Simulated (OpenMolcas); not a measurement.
# Run report: C$_{2}$H$_{7}$NSi, single-point calculation (part 1 of 2)

- system: C$_{2}$H$_{7}$NSi
- method: HF/cc-pVDZ, RHF (OpenMolcas 26.06)

A bond length was changed on purpose from its optimised value.

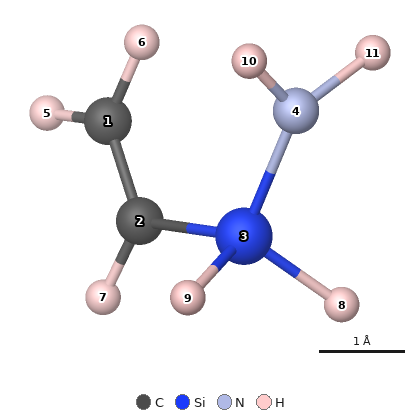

*The input geometry (ball-and-stick view, seen at a tilt; atoms are numbered from 1 in the order of the input).*

Bond lengths as drawn: C–C 1.33 Å, C–H 1.09 Å, C–Si 1.86 Å, H–N 1.01 to 1.31 Å, H–Si 1.49 Å and N–Si 1.72 Å.

The input:
```
&GATEWAY
BASLIB=$CurrDir
COORD
11
angstrom
C       -0.389062       1.426529      -0.970473
C        0.376338       1.298129       0.109627
Si       0.883538      -0.354971       0.807127
N        0.289938      -1.714171      -0.054073
H       -0.680062       2.394129      -1.370173
H       -0.759762       0.555129      -1.504573
H        0.720038       2.206229       0.606127
H        0.386538      -0.447071       2.207127
H        2.370238      -0.427171       0.810527
H        0.691938      -1.996471      -0.931773
H       -0.953800      -2.102100       0.056300
BASIS=cc-pVDZ
GROUP=NoSym
&SEWARD
&SCF
PRORBITALS=1 2
```

Hardware: 1 thread of AMD EPYC (Zen 3), 192 GiB of memory available, shared host.

Run as:
```bash
export MOLCAS_MEM=1860
pymolcas step1.inp > step1.log
```

The program's output:
```
--- Start Module: gateway ---

                                              &GATEWAY

                       available to each process: 1.9 GB of memory, 1 thread

 Basis Set     1 Label: C.CC-PVDZ
 Basis set is read from library:.
 basistype.tbl is not found

 Basis Set     2 Label: SI.CC-PVDZ
 Basis set is read from library:.
 basistype.tbl is not found

 Basis Set     3 Label: N.CC-PVDZ
 Basis set is read from library:.
 basistype.tbl is not found

 Basis Set     4 Label: H.CC-PVDZ
 Basis set is read from library:.
 basistype.tbl is not found

++    Symmetry information:
      ---------------------

                    Character Table for C1

                             E
                    a        1  x, y, xy, Rz, z, xz, Ry, yz, Rx, I
--

++    Basis set information:
      ----------------------

      Basis set label: C.CC-PVDZ.........

      Electronic valence basis set:
      ------------------
      Associated Effective Charge   6.000000 au
      Associated Actual Charge      6.000000 au
      Nuclear Model: Point charge

      Shell  nPrim  nBasis  Cartesian Spherical Contaminant
         s       9       3        X
         p       4       2        X
         d       1       1                 X

      Basis set label: SI.CC-PVDZ.........

      Electronic valence basis set:
      ------------------
      Associated Effective Charge  14.000000 au
      Associated Actual Charge     14.000000 au
      Nuclear Model: Point charge

      Shell  nPrim  nBasis  Cartesian Spherical Contaminant
         s      12       4        X
         p       8       3        X
         d       1       1                 X

      Basis set label: N.CC-PVDZ.........

      Electronic valence basis set:
      ------------------
      Associated Effective Charge   7.000000 au
      Associated Actual Charge      7.000000 au
      Nuclear Model: Point charge

      Shell  nPrim  nBasis  Cartesian Spherical Contaminant
         s       9       3        X
         p       4       2        X
         d       1       1                 X

      Basis set label: H.CC-PVDZ.........

      Electronic valence basis set:
      ------------------
      Associated Effective Charge   1.000000 au
      Associated Actual Charge      1.000000 au
      Nuclear Model: Point charge

      Shell  nPrim  nBasis  Cartesian Spherical Contaminant
         s       4       2        X
         p       1       1        X
--

++    Molecular structure info:
      -------------------------

                    ************************************************
                    **** Cartesian Coordinates / bohr, angstrom ****
                    ************************************************

     Center  Label                x              y              z                     x              y              z
        1      C1              -0.735221       2.695749      -1.833928             -0.389062       1.426529      -0.970473
        2      C2               0.711176       2.453108       0.207165              0.376338       1.298129       0.109627
        3      SI3              1.669645      -0.670798       1.525249              0.883538      -0.354971       0.807127
        4      N4               0.547903      -3.239314      -0.102183              0.289938      -1.714171      -0.054073
        5      H5              -1.285131       4.524248      -2.589252             -0.680062       2.394129      -1.370173
        6      H6              -1.435742       1.049042      -2.843231             -0.759762       0.555129      -1.504573
        7      H7               1.360675       4.169169       1.145414              0.720038       2.206229       0.606127
        8      H8               0.730451      -0.844842       4.170866              0.386538      -0.447071       2.207127
        9      H9               4.479101      -0.807236       1.531674              2.370238      -0.427171       0.810527
       10      H10              1.307573      -3.772783      -1.760796              0.691938      -1.996471      -0.931773
       11      H11             -1.802421      -3.972393       0.106392             -0.953800      -2.102100       0.056300

                    ***************************************
                    *    InterNuclear Distances / bohr    *
                    ***************************************

               1 C1            2 C2            3 SI3           4 N4            5 H5            6 H6
    1 C1       0.000000
    2 C2       2.513364        0.000000
    3 SI3      5.329267        3.523464        0.000000
    4 N4       6.314295        5.703159        3.241005        0.000000
    5 H5       2.053369        4.011833        7.255916        8.355742        0.000000
    6 H6       2.054524        3.985671        5.628934        5.462434        3.487728        0.000000
    7 H7       3.929405        2.060831        4.864670        7.556633        4.590653        5.784845
    8 H8       7.123309        5.156333        2.812768        4.901608        8.865037        7.581341
    9 H9       7.126523        5.155718        2.812774        4.902938        8.867532        7.587551
   10 H10      6.783824        6.556698        4.533376        1.900706        8.732078        5.652207
   11 H11      7.026228        6.900391        4.996892        2.470816        8.928998        5.835198

               7 H7            8 H8            9 H9           10 H10          11 H11
    7 H7       0.000000
    8 H8       5.889893        0.000000
    9 H9       5.885438        4.584661        0.000000
   10 H10      8.457155        6.640069        5.449166        0.000000
   11 H11      8.796009        5.719875        7.176849        3.632946        0.000000

                    *******************************************
                    *    InterNuclear Distances / angstrom    *
                    *******************************************

               1 C1            2 C2            3 SI3           4 N4            5 H5            6 H6
    1 C1       0.000000
    2 C2       1.330015        0.000000
    3 SI3      2.820127        1.864537        0.000000
    4 N4       3.341381        3.017982        1.715066        0.000000
    5 H5       1.086596        2.122971        3.839665        4.421668        0.000000
    6 H6       1.087207        2.109126        2.978703        2.890596        1.845626        0.000000
    7 H7       2.079351        1.090545        2.574272        3.998798        2.429269        3.061208
    8 H8       3.769493        2.728614        1.488453        2.593819        4.691176        4.011873
    9 H9       3.771194        2.728288        1.488456        2.594523        4.692496        4.015159
   10 H10      3.589845        3.469655        2.398959        1.005810        4.620817        2.991019
   11 H11      3.718120        3.651530        2.644241        1.307500        4.725022        3.087854

               7 H7            8 H8            9 H9           10 H10          11 H11
    7 H7       0.000000
    8 H8       3.116797        0.000000
    9 H9       3.114440        2.426098        0.000000
   10 H10      4.475334        3.513773        2.883575        0.000000
   11 H11      4.654647        3.026827        3.797825        1.922472        0.000000

                    **************************************
                    *    Valence Bond Angles / degree    *
                    **************************************
                          Atom centers                 Phi
                      2 C2       1 C1       5 H5       122.60
                      2 C2       1 C1       6 H6       121.18
                      5 H5       1 C1       6 H6       116.21
                      1 C1       2 C2       7 H7       118.08
                      8 H8       3 SI3      9 H9       109.17
                     10 H10      4 N4      11 H11      111.75

           ***************************************************************
           *              Valence Dihedral Angles / degree               *
           ***************************************************************
                    Atom centers                       Phi1     Phi2     Theta
           5 H5       1 C1       2 C2       7 H7        122.60   118.08    -0.00
           6 H6       1 C1       2 C2       7 H7        121.18   118.08  -180.00
--

            Nuclear Potential Energy            158.00659484 au

--- Stop Module: gateway /rc=_RC_ALL_IS_WELL_ ---

--- Start Module: seward ---

                                              &SEWARD

                       available to each process: 1.9 GB of memory, 1 thread

               SEWARD will generate:
                  Multipole Moment integrals up to order  2
                  Kinetic Energy integrals
                  Nuclear Attraction integrals (point charge)
                  One-Electron Hamiltonian integrals
                  Velocity integrals
                  Orbital angular momentum around (  0.7870  -0.0273   0.2941 )
                  Velocity quadrupole around (  0.7870  -0.0273   0.2941 )
                  Two-Electron Repulsion integrals

                   Integrals are discarded if absolute value <: 1.00E-14
                   Integral cutoff threshold is set to       <: 1.00E-16

            Nuclear Potential Energy            158.00659484 au

      Basis set specifications :
      Symmetry species         a
      Basis functions           95

--- Stop Module: seward /rc=_RC_ALL_IS_WELL_ ---
--- Module seward spent 4 seconds ---

--- Start Module: scf ---

                                                &SCF

                       available to each process: 1.9 GB of memory, 1 thread

++    Input section:
      --------------

      Header of the integral files:

      Cartesian coordinates in angstrom:
      -----------------------------------------------------
      No.  Label        X            Y            Z
      -----------------------------------------------------
       1   C1        -0.38906200   1.42652900  -0.97047300
       2   C2         0.37633800   1.29812900   0.10962700
       3   SI3        0.88353800  -0.35497100   0.80712700
       4   N4         0.28993800  -1.71417100  -0.05407300
       5   H5        -0.68006200   2.39412900  -1.37017300
       6   H6        -0.75976200   0.55512900  -1.50457300
       7   H7         0.72003800   2.20622900   0.60612700
       8   H8         0.38653800  -0.44707100   2.20712700
       9   H9         2.37023800  -0.42717100   0.81052700
      10   H10        0.69193800  -1.99647100  -0.93177300
      11   H11       -0.95380000  -2.10210000   0.05630000
      -----------------------------------------------------
      Nuclear repulsion energy =  158.00659484
--

++    Orbital specifications:
      -----------------------

      Symmetry species               1
                                     a
      Frozen orbitals                0
      Occupied orbitals             20
      Secondary orbitals            75
      Deleted orbitals               0
      Total number of orbitals      95
      Number of basis functions     95
--

      Molecular charge                           0.000

++    Optimization specifications:
      ----------------------------

      SCF Algorithm: Conventional
      Minimized density differences are used
      Number of density matrices in core                 5
      Maximum number of NDDO SCF iterations            400
      Maximum number of HF SCF iterations              400
      Threshold for SCF energy change             1.00E-09
      Threshold for density matrix                1.00E-04
      Threshold for Fock matrix                   1.50E-04
      Threshold for linear dependence             1.00E-09
      Threshold at which DIIS is turned on        1.50E-01
      Maximum depth in the DIIS procedure                5
      Maximum depth in the BFGS Hessian update          30
      Threshold at which QNR/C2DIIS is turned on  7.50E-02
      Threshold for Norm(delta) (QNR/C2DIIS)      1.00E-03
      All orbitals punched on: SCFORB
--

      Input vectors read from INPORB
      Orbital file label: *Guess orbitals

++ Convergence information
                                   SCF        iterations: Energy and convergence statistics

Iter     Tot. SCF        One-elec.       Two-elec.     Energy      Max Dij or  Max Fij      DNorm      TNorm      AccCon     Time
         Energy          Energy          Energy        Change      Delta Norm                                                in Sec.
   1  -422.711255027  -891.955923589   311.238073722   0.00E+00    1.81E-01*   8.25E-02*    9.15E+00   1.47E+02   None         0.
   2  -423.103903074  -895.915174336   314.804676422  -3.93E-01*   1.10E-01*   5.61E-02*    3.93E+00   1.48E+02   EDIIS        0.
   3  -423.137888587  -896.116593830   314.972110403  -3.40E-02*   2.43E-02*   1.62E-02*    1.14E+00   1.48E+02   c2DIIS       0.
   4  -423.148806019  -895.756571832   314.601170973  -1.09E-02*   1.74E-02*   7.29E-03*    2.55E-01   1.48E+02   QNRc2DIIS    0.
   5  -423.149430823  -895.929837839   314.773812176  -6.25E-04*   8.98E-03*   4.15E-03*    6.94E-02   1.48E+02   QNRc2DIIS    0.
   6  -423.149599173  -895.875088760   314.718894747  -1.68E-04*   1.90E-03*   4.16E-04*    1.54E-02   1.48E+02   QNRc2DIIS    0.
   7  -423.149604814  -895.864623169   314.708423515  -5.64E-06*   1.32E-03*   1.91E-04*    6.10E-03   1.48E+02   QNRc2DIIS    0.
   8  -423.149606084  -895.867557588   314.711356664  -1.27E-06*   2.25E-04    3.66E-05     2.47E-03   1.48E+02   QNRc2DIIS    0.
   9  -423.149606168  -895.866493309   314.710292300  -8.38E-08*   1.21E-04    1.67E-05     9.26E-04   1.48E+02   QNRc2DIIS    0.
  10  -423.149606183  -895.866578269   314.710377245  -1.55E-08*   2.86E-05    5.52E-06     3.88E-04   1.48E+02   QNRc2DIIS    0.
  11  -423.149606185  -895.866744970   314.710543945  -1.51E-09*   8.50E-06    1.18E-06     1.15E-04   1.48E+02   QNRc2DIIS    0.
  12  -423.149606185  -895.866715503   314.710514478  -1.44E-10    4.67E-06    5.51E-07     2.22E-05   1.48E+02   QNRc2DIIS    0.

       Convergence after  12 Iterations
--
```

Time and hardware: the OpenMolcas run behind this (11 atoms in its input) needed 13 s on one thread of AMD EPYC 7R43 (Zen 3). The machine was shared with other jobs.
